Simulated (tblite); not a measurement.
## C5H10N2SSi: geometry relaxation

- system: C5H10N2SSi
- method: GFN2-xTB geometry optimisation, gas phase (tblite 0.8.0)

It belongs to a series of runs on one base structure; here: H replaced by SiMe3.

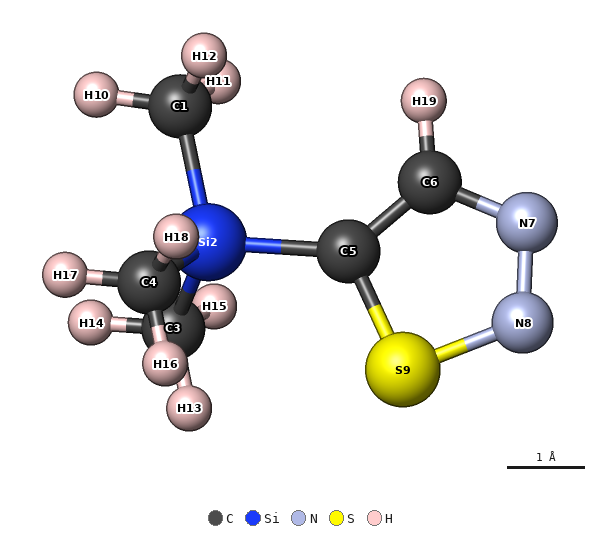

The input geometry (ball-and-stick view, seen at a tilt; atoms are numbered from 1 in the order of the input). Bond lengths as drawn: C–C 1.39 Å, C–H 1.08 to 1.11 Å, C–N 1.39 Å, C–S 1.73 Å, C–Si 1.84 to 1.85 Å, N–N 1.32 Å and N–S 1.67 Å.

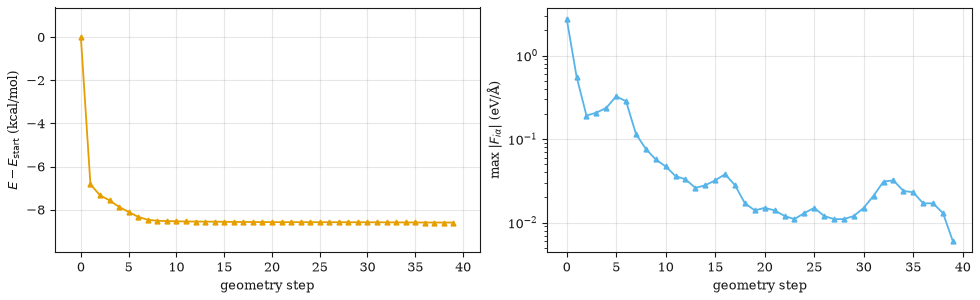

Progress of the relaxation, step by step (steps are counted from 0).

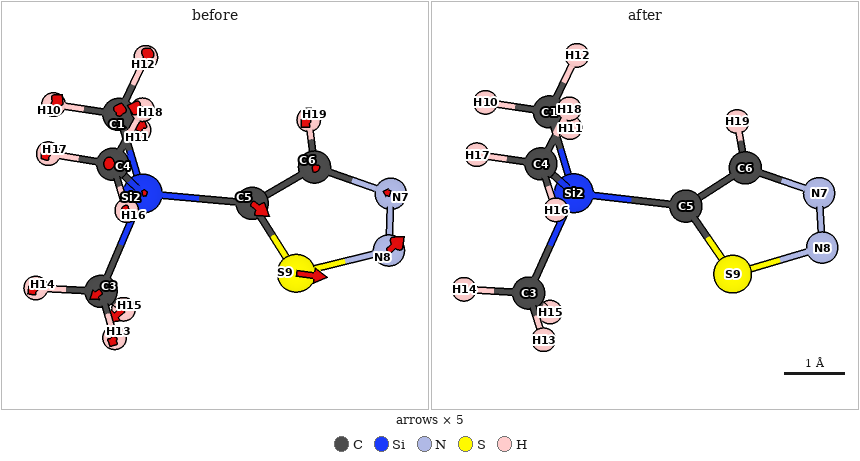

Before (left) and after (right) the relaxation, at one scale (ball-and-stick view, seen at a tilt). The red arrows give the displacements, magnified 5 times. The atom that moves furthest after the best rigid fit is S9 (0.11 Å). Largest moves by element: S 0.11 Å, N 0.09 Å, C 0.08 Å, H 0.08 Å, Si 0.02 Å. Distances before and after: N7–N8 1.323 → 1.255 Å, C1–Si2 1.844 → 1.902 Å, Si2–C3 1.848 → 1.905 Å, C6–N7 1.389 → 1.339 Å. Among the angles that change: Si2–C5–C6 134.9° → 131.0°, Si2–C5–S9 119.2° → 122.8°, C6–N7–N8 111.5° → 114.8°. The energy falls by 8.59 kcal/mol in 39 geometry steps. The largest force component goes from 2.8 to 0.006 eV/Å. (Atoms are counted from 1 in the order of the input.)

The input that produced these results follows, with the program's output.

## Input
```
{"job": {"kind": "relax", "xc": "GFN2-xTB", "basis": "xTB"}, "charge": 0, "multiplicity": 1}
C     -1.381800     1.436900    -0.307300
Si    -0.536300    -0.140600     0.135600
C     -1.132500    -1.565700    -0.878400
C     -0.648700    -0.475900     1.955300
C      1.248300     0.098100    -0.249100
C      2.007400     1.133300    -0.783600
N      3.366400     0.881800    -0.922800
N      3.680100    -0.334300    -0.506600
S      2.357300    -1.200100     0.044700
H     -2.466400     1.372200    -0.090900
H     -1.277100     1.663200    -1.372800
H     -0.994300     2.281400     0.264800
H     -0.641800    -2.495600    -0.609900
H     -2.211100    -1.715900    -0.735400
H     -0.981300    -1.370600    -1.946300
H     -0.144100    -1.413900     2.246400
H     -1.692200    -0.571600     2.278500
H     -0.199000     0.319800     2.548100
H      1.637300     2.106800    -1.077600
```

The first line tells a small driver script what to run in tblite; the rest is the geometry in Å.

Run as:
```bash
OMP_NUM_THREADS=1 python <driver script> task.json out
```

## Log
```
step      E/eV     max force
  0    -722.73957    3.584
  1    -723.03532    0.591
  2    -723.05731    0.228
  3    -723.06758    0.214
  4    -723.08075    0.244
  5    -723.09080    0.337
  6    -723.10077    0.296
  7    -723.10650    0.125
  8    -723.10857    0.091
  9    -723.10919    0.068
 10    -723.10961    0.053
 11    -723.10996    0.038
 12    -723.11016    0.036
 13    -723.11031    0.029
 14    -723.11049    0.031
 15    -723.11070    0.034
 16    -723.11090    0.041
 17    -723.11105    0.032
 18    -723.11116    0.024
 19    -723.11123    0.018
 20    -723.11129    0.018
 21    -723.11132    0.019
 22    -723.11135    0.013
 23    -723.11139    0.012
 24    -723.11142    0.014
 25    -723.11145    0.015
 26    -723.11148    0.014
 27    -723.11151    0.016
 28    -723.11154    0.012
 29    -723.11156    0.013
 30    -723.11160    0.016
 31    -723.11165    0.022
 32    -723.11175    0.032
 33    -723.11186    0.033
 34    -723.11195    0.027
 35    -723.11203    0.025
 36    -723.11209    0.021
 37    -723.11214    0.019
 38    -723.11217    0.014
 39    -723.11218    0.006
```

## Trajectory as extended XYZ (Å, eV, eV/Å), 11 of the 40 frames kept, from step=0 to step=39
```
19
Properties=species:S:1:pos:R:3:forces:R:3 step=0 energy=-722.73957
C    -1.3818    1.4369   -0.3073   -1.1930   1.1340  -0.3080
Si   -0.5363   -0.1406    0.1356    0.1500   0.1050   0.1690
C    -1.1325   -1.5657   -0.8784   -0.8530  -0.7830  -0.8080
C    -0.6487   -0.4759    1.9553   -0.1610  -0.6480   1.4100
C     1.2483    0.0981   -0.2491    2.1350   0.3870  -0.5930
C     2.0074    1.1333   -0.7836    1.4420  -0.5140   0.0140
N     3.3664    0.8818   -0.9228   -1.7830  -2.7670   1.4170
N     3.6801   -0.3343   -0.5066   -1.3550   2.3240  -0.7310
S     2.3573   -1.2001    0.0447    0.6710   0.8470  -0.3860
H    -2.4664    1.3722   -0.0909    0.6110   0.1010  -0.1670
H    -1.2771    1.6632   -1.3728   -0.0620   0.0540   0.2820
H    -0.9943    2.2814    0.2648   -0.0810  -0.0830  -0.1670
H    -0.6418   -2.4956   -0.6099    0.0350  -0.0300  -0.1300
H    -2.2111   -1.7159   -0.7354    0.3200  -0.0170  -0.0760
H    -0.9813   -1.3706   -1.9463    0.0030  -0.2220   0.2550
H    -0.1441   -1.4139    2.2464   -0.2050   0.4200  -0.1570
H    -1.6922   -0.5716    2.2785    0.2870   0.0420  -0.0530
H    -0.1990    0.3198    2.5481   -0.0510  -0.0540  -0.0350
H     1.6373    2.1068   -1.0776    0.0900  -0.2940   0.0650
19
Properties=species:S:1:pos:R:3:forces:R:3 step=4 energy=-723.08075
C    -1.4089    1.4708   -0.3158    0.0490  -0.0620   0.0200
Si   -0.5153   -0.1310    0.1399   -0.2360  -0.0570   0.0190
C    -1.1532   -1.5876   -0.8975    0.0220   0.0790   0.0450
C    -0.6528   -0.4889    1.9980    0.0140   0.0220  -0.1050
C     1.2982    0.0937   -0.2612   -0.1080  -0.0740   0.0600
C     2.0303    1.1329   -0.7823    0.0500  -0.2080   0.0750
N     3.3309    0.8518   -0.9018    0.2120  -0.0210  -0.0280
N     3.6619   -0.2991   -0.5221    0.1800   0.0910  -0.0620
S     2.3838   -1.1904    0.0399    0.1360  -0.0260  -0.0240
H    -2.4669    1.3854   -0.0979   -0.0200   0.0970  -0.0380
H    -1.2866    1.6802   -1.3719   -0.0820   0.1400  -0.0210
H    -1.0023    2.2957    0.2566   -0.0860   0.1510  -0.0500
H    -0.6414   -2.5056   -0.6249   -0.0550  -0.0400  -0.0930
H    -2.2187   -1.7271   -0.7423    0.0360  -0.0690  -0.0610
H    -0.9823   -1.3919   -1.9521   -0.0520  -0.1390  -0.0210
H    -0.1449   -1.4134    2.2521   -0.0190   0.0040   0.0990
H    -1.6939   -0.5732    2.2902    0.0320  -0.0200   0.0970
H    -0.1999    0.3199    2.5612   -0.0210  -0.0380   0.1510
H     1.6522    2.0871   -1.0754   -0.0510   0.1690  -0.0630
19
Properties=species:S:1:pos:R:3:forces:R:3 step=8 energy=-723.10857
C    -1.4144    1.4867   -0.3191   -0.0090   0.0210  -0.0110
Si   -0.5273   -0.1304    0.1428    0.0060   0.0030  -0.0320
C    -1.1592   -1.5934   -0.9030    0.0060  -0.0280  -0.0250
C    -0.6534   -0.4890    2.0106   -0.0120   0.0080  -0.0170
C     1.3064    0.0749   -0.2561    0.0340   0.0310   0.0140
C     2.0367    1.1213   -0.7757    0.0090  -0.0150  -0.0240
N     3.3444    0.8590   -0.9048   -0.0310   0.0220  -0.0160
N     3.6921   -0.2877   -0.5337    0.0300  -0.0130   0.0290
S     2.4228   -1.1956    0.0350    0.0210   0.0110  -0.0330
H    -2.4767    1.4122   -0.1080    0.0200   0.0140   0.0070
H    -1.3072    1.7158   -1.3752    0.0030  -0.0090   0.0070
H    -1.0237    2.3306    0.2420   -0.0210  -0.0110  -0.0010
H    -0.6509   -2.5192   -0.6489   -0.0080   0.0020   0.0680
H    -2.2242   -1.7482   -0.7572    0.0220  -0.0070  -0.0010
H    -0.9925   -1.4277   -1.9638   -0.0290   0.0570  -0.0070
H    -0.1474   -1.4149    2.2738   -0.0220   0.0430  -0.0080
H    -1.6916   -0.5786    2.3171    0.0280  -0.0110   0.0150
H    -0.2051    0.3112    2.5950   -0.0180  -0.0400  -0.0070
H     1.6614    2.0824   -1.0784   -0.0270  -0.0760   0.0430
19
Properties=species:S:1:pos:R:3:forces:R:3 step=12 energy=-723.11016
C    -1.4147    1.4881   -0.3201    0.0020   0.0000  -0.0010
Si   -0.5268   -0.1297    0.1393    0.0000   0.0040   0.0070
C    -1.1583   -1.5949   -0.9047   -0.0030   0.0170   0.0130
C    -0.6551   -0.4879    2.0072   -0.0050  -0.0020   0.0020
C     1.3091    0.0745   -0.2535    0.0090  -0.0310  -0.0070
C     2.0381    1.1182   -0.7776   -0.0020  -0.0080   0.0110
N     3.3455    0.8600   -0.9066    0.0090   0.0000   0.0030
N     3.6957   -0.2859   -0.5322    0.0120   0.0060  -0.0140
S     2.4272   -1.1956    0.0318    0.0200  -0.0190   0.0150
H    -2.4761    1.4147   -0.1073   -0.0050  -0.0020   0.0000
H    -1.3075    1.7164   -1.3758    0.0000   0.0050  -0.0080
H    -1.0263    2.3315    0.2420    0.0060   0.0050   0.0030
H    -0.6518   -2.5195   -0.6414    0.0040   0.0160   0.0010
H    -2.2226   -1.7501   -0.7577   -0.0030  -0.0010   0.0050
H    -0.9963   -1.4223   -1.9653   -0.0010  -0.0040   0.0090
H    -0.1492   -1.4115    2.2729    0.0080  -0.0140  -0.0210
H    -1.6902   -0.5803    2.3199   -0.0190  -0.0030  -0.0080
H    -0.2069    0.3078    2.5957    0.0010   0.0170  -0.0070
H     1.6563    2.0758   -1.0740   -0.0330   0.0140   0.0000
19
Properties=species:S:1:pos:R:3:forces:R:3 step=16 energy=-723.11090
C    -1.4147    1.4902   -0.3214    0.0060   0.0020   0.0030
Si   -0.5251   -0.1274    0.1390   -0.0060   0.0010   0.0040
C    -1.1592   -1.5923   -0.9029   -0.0070   0.0000   0.0040
C    -0.6575   -0.4877    2.0067    0.0050   0.0010  -0.0060
C     1.3138    0.0660   -0.2535   -0.0120   0.0040   0.0070
C     2.0376    1.1148   -0.7761   -0.0140  -0.0060   0.0050
N     3.3465    0.8617   -0.9071   -0.0260   0.0090   0.0000
N     3.7016   -0.2830   -0.5348    0.0000   0.0030   0.0030
S     2.4373   -1.1996    0.0325    0.0120   0.0170  -0.0130
H    -2.4766    1.4163   -0.1075    0.0180  -0.0060  -0.0080
H    -1.3081    1.7189   -1.3777   -0.0010   0.0020   0.0150
H    -1.0271    2.3337    0.2419    0.0030  -0.0030  -0.0110
H    -0.6511   -2.5153   -0.6368    0.0080   0.0120  -0.0140
H    -2.2229   -1.7516   -0.7563   -0.0030   0.0140   0.0150
H    -0.9989   -1.4209   -1.9641    0.0070  -0.0110   0.0130
H    -0.1488   -1.4122    2.2668   -0.0090   0.0110  -0.0040
H    -1.6933   -0.5823    2.3195    0.0190   0.0010  -0.0180
H    -0.2086    0.3089    2.5943   -0.0130  -0.0120  -0.0040
H     1.6455    2.0710   -1.0700    0.0120  -0.0380   0.0100
19
Properties=species:S:1:pos:R:3:forces:R:3 step=20 energy=-723.11129
C    -1.4131    1.4908   -0.3216    0.0050   0.0030  -0.0020
Si   -0.5248   -0.1264    0.1389    0.0040  -0.0030  -0.0070
C    -1.1604   -1.5904   -0.9009    0.0020  -0.0050  -0.0030
C    -0.6579   -0.4874    2.0044    0.0010   0.0000  -0.0020
C     1.3143    0.0613   -0.2519    0.0050  -0.0060   0.0080
C     2.0351    1.1114   -0.7744   -0.0050   0.0000  -0.0010
N     3.3442    0.8638   -0.9074    0.0000   0.0010   0.0000
N     3.7036   -0.2802   -0.5360   -0.0020   0.0070  -0.0010
S     2.4432   -1.2002    0.0316   -0.0040  -0.0110   0.0010
H    -2.4745    1.4153   -0.1084    0.0010  -0.0020   0.0020
H    -1.3079    1.7198   -1.3773    0.0070   0.0020  -0.0070
H    -1.0260    2.3345    0.2410    0.0050   0.0080   0.0010
H    -0.6492   -2.5114   -0.6358    0.0000  -0.0100   0.0010
H    -2.2238   -1.7496   -0.7525    0.0000   0.0050   0.0090
H    -0.9991   -1.4210   -1.9617   -0.0060   0.0000  -0.0070
H    -0.1493   -1.4117    2.2627    0.0030  -0.0040   0.0080
H    -1.6932   -0.5833    2.3157   -0.0060  -0.0020  -0.0080
H    -0.2110    0.3088    2.5930    0.0000   0.0010   0.0110
H     1.6403    2.0651   -1.0669   -0.0090   0.0150  -0.0050
19
Properties=species:S:1:pos:R:3:forces:R:3 step=23 energy=-723.11139
C    -1.4120    1.4917   -0.3220    0.0030   0.0020  -0.0030
Si   -0.5240   -0.1264    0.1380   -0.0020  -0.0010   0.0080
C    -1.1606   -1.5909   -0.9009    0.0030  -0.0010  -0.0010
C    -0.6578   -0.4874    2.0039   -0.0010  -0.0030   0.0080
C     1.3152    0.0593   -0.2503   -0.0010   0.0080  -0.0090
C     2.0336    1.1106   -0.7739    0.0000   0.0110  -0.0010
N     3.3430    0.8649   -0.9076   -0.0050  -0.0020   0.0030
N     3.7040   -0.2784   -0.5364    0.0050  -0.0080  -0.0020
S     2.4449   -1.2015    0.0311    0.0050   0.0060   0.0010
H    -2.4736    1.4151   -0.1086    0.0100   0.0020   0.0000
H    -1.3071    1.7209   -1.3780    0.0050   0.0000   0.0010
H    -1.0252    2.3361    0.2405    0.0010  -0.0050  -0.0030
H    -0.6489   -2.5118   -0.6358   -0.0090  -0.0020  -0.0010
H    -2.2242   -1.7484   -0.7501    0.0100  -0.0010   0.0020
H    -1.0002   -1.4216   -1.9621   -0.0110  -0.0030   0.0010
H    -0.1492   -1.4118    2.2631   -0.0010   0.0030   0.0020
H    -1.6938   -0.5839    2.3137    0.0010  -0.0020  -0.0080
H    -0.2121    0.3084    2.5945   -0.0050  -0.0040  -0.0010
H     1.6380    2.0644   -1.0666   -0.0080  -0.0020   0.0010
19
Properties=species:S:1:pos:R:3:forces:R:3 step=27 energy=-723.11151
C    -1.4090    1.4921   -0.3228    0.0040  -0.0060   0.0020
Si   -0.5228   -0.1268    0.1385    0.0050  -0.0010  -0.0030
C    -1.1599   -1.5910   -0.9005   -0.0050   0.0020   0.0050
C    -0.6580   -0.4880    2.0040   -0.0030  -0.0010  -0.0040
C     1.3155    0.0587   -0.2502    0.0010  -0.0010  -0.0010
C     2.0319    1.1113   -0.7733    0.0070  -0.0060  -0.0010
N     3.3415    0.8663   -0.9075    0.0110   0.0090  -0.0070
N     3.7042   -0.2770   -0.5374   -0.0040   0.0110  -0.0020
S     2.4467   -1.2012    0.0308   -0.0060   0.0060   0.0000
H    -2.4702    1.4150   -0.1087   -0.0030   0.0050  -0.0040
H    -1.3041    1.7215   -1.3787    0.0050  -0.0030  -0.0010
H    -1.0230    2.3366    0.2396    0.0080  -0.0010   0.0010
H    -0.6503   -2.5131   -0.6359    0.0010  -0.0010  -0.0030
H    -2.2229   -1.7467   -0.7462   -0.0100  -0.0050   0.0020
H    -1.0038   -1.4226   -1.9623   -0.0020  -0.0010   0.0020
H    -0.1493   -1.4117    2.2642   -0.0010  -0.0050   0.0020
H    -1.6950   -0.5853    2.3091   -0.0060  -0.0040   0.0070
H    -0.2144    0.3075    2.5959   -0.0050   0.0040   0.0020
H     1.6331    2.0638   -1.0660    0.0030  -0.0020   0.0020
19
Properties=species:S:1:pos:R:3:forces:R:3 step=31 energy=-723.11165
C    -1.4048    1.4920   -0.3235   -0.0040   0.0080  -0.0010
Si   -0.5207   -0.1277    0.1386   -0.0130  -0.0060   0.0030
C    -1.1615   -1.5915   -0.8989   -0.0080  -0.0100  -0.0040
C    -0.6597   -0.4894    2.0042   -0.0040  -0.0020   0.0050
C     1.3169    0.0583   -0.2507    0.0030   0.0050   0.0030
C     2.0320    1.1118   -0.7734   -0.0110   0.0140  -0.0080
N     3.3418    0.8702   -0.9091   -0.0150  -0.0090   0.0050
N     3.7054   -0.2728   -0.5393    0.0160  -0.0080   0.0040
S     2.4493   -1.1991    0.0300    0.0210  -0.0060  -0.0040
H    -2.4666    1.4173   -0.1105    0.0040   0.0010  -0.0020
H    -1.2993    1.7216   -1.3795    0.0070  -0.0070   0.0030
H    -1.0182    2.3366    0.2386    0.0070  -0.0070   0.0010
H    -0.6522   -2.5148   -0.6374    0.0020   0.0040   0.0040
H    -2.2242   -1.7470   -0.7415   -0.0030   0.0000   0.0030
H    -1.0092   -1.4245   -1.9617   -0.0010   0.0070   0.0050
H    -0.1503   -1.4127    2.2664   -0.0060   0.0070  -0.0030
H    -1.6977   -0.5885    2.3065    0.0060  -0.0030   0.0010
H    -0.2195    0.3071    2.5981   -0.0070  -0.0050  -0.0070
H     1.6287    2.0625   -1.0645    0.0070   0.0180  -0.0060
19
Properties=species:S:1:pos:R:3:forces:R:3 step=35 energy=-723.11203
C    -1.3929    1.4914   -0.3252    0.0040  -0.0070  -0.0020
Si   -0.5179   -0.1328    0.1394    0.0020   0.0020   0.0060
C    -1.1684   -1.5949   -0.8946    0.0080   0.0060   0.0020
C    -0.6657   -0.4938    2.0044   -0.0040   0.0000  -0.0010
C     1.3202    0.0585   -0.2511   -0.0080  -0.0120   0.0020
C     2.0290    1.1160   -0.7758   -0.0080  -0.0090   0.0130
N     3.3399    0.8795   -0.9131   -0.0070   0.0100   0.0020
N     3.7106   -0.2614   -0.5436   -0.0120   0.0080  -0.0070
S     2.4596   -1.1941    0.0267    0.0050   0.0040  -0.0010
H    -2.4556    1.4234   -0.1158    0.0020   0.0060   0.0030
H    -1.2822    1.7178   -1.3811    0.0040   0.0020  -0.0030
H    -1.0006    2.3332    0.2372   -0.0030  -0.0030  -0.0010
H    -0.6563   -2.5184   -0.6396   -0.0060  -0.0030   0.0100
H    -2.2300   -1.7477   -0.7265    0.0080  -0.0090  -0.0050
H    -1.0241   -1.4260   -1.9579   -0.0100   0.0070  -0.0040
H    -0.1543   -1.4142    2.2714    0.0060   0.0020  -0.0020
H    -1.7050   -0.5988    2.2993   -0.0080  -0.0020  -0.0010
H    -0.2358    0.3057    2.6012    0.0040   0.0000  -0.0030
H     1.6197    2.0658   -1.0629    0.0230  -0.0020  -0.0090
19
Properties=species:S:1:pos:R:3:forces:R:3 step=39 energy=-723.11218
C    -1.3881    1.4908   -0.3262    0.0000   0.0010   0.0000
Si   -0.5170   -0.1346    0.1404   -0.0020  -0.0010  -0.0020
C    -1.1702   -1.5958   -0.8930   -0.0010  -0.0010   0.0000
C    -0.6687   -0.4956    2.0048    0.0000   0.0000   0.0010
C     1.3208    0.0570   -0.2508    0.0000   0.0010   0.0020
C     2.0267    1.1167   -0.7750    0.0010   0.0010   0.0020
N     3.3378    0.8843   -0.9142    0.0000   0.0000   0.0010
N     3.7119   -0.2560   -0.5462    0.0020   0.0010  -0.0010
S     2.4646   -1.1922    0.0253   -0.0060  -0.0020   0.0000
H    -2.4512    1.4268   -0.1174    0.0000   0.0010  -0.0010
H    -1.2752    1.7167   -1.3821    0.0010   0.0000   0.0000
H    -0.9944    2.3317    0.2364    0.0010   0.0010   0.0000
H    -0.6587   -2.5199   -0.6391    0.0020   0.0010  -0.0010
H    -2.2311   -1.7494   -0.7215    0.0000  -0.0030   0.0000
H    -1.0313   -1.4255   -1.9569    0.0000   0.0000   0.0020
H    -0.1550   -1.4144    2.2729    0.0020   0.0000  -0.0010
H    -1.7087   -0.6032    2.2968    0.0000  -0.0020   0.0010
H    -0.2416    0.3051    2.6019    0.0000   0.0010   0.0000
H     1.6195    2.0668   -1.0637   -0.0020  -0.0020  -0.0020
```

## Results in brief

| quantity | value |
| --- | --- |
| outcome | converged |
| total energy | −723.1122 eV |
| hardware | 1 CPU thread, shared host |
| peak memory | 0.18 GiB |

The GFN2-xTB geometry optimisation behind this (19 atoms in its input) took 0.37 s of wall time on one thread of Arm Neoverse V1. The machine was shared, so the time is rough.
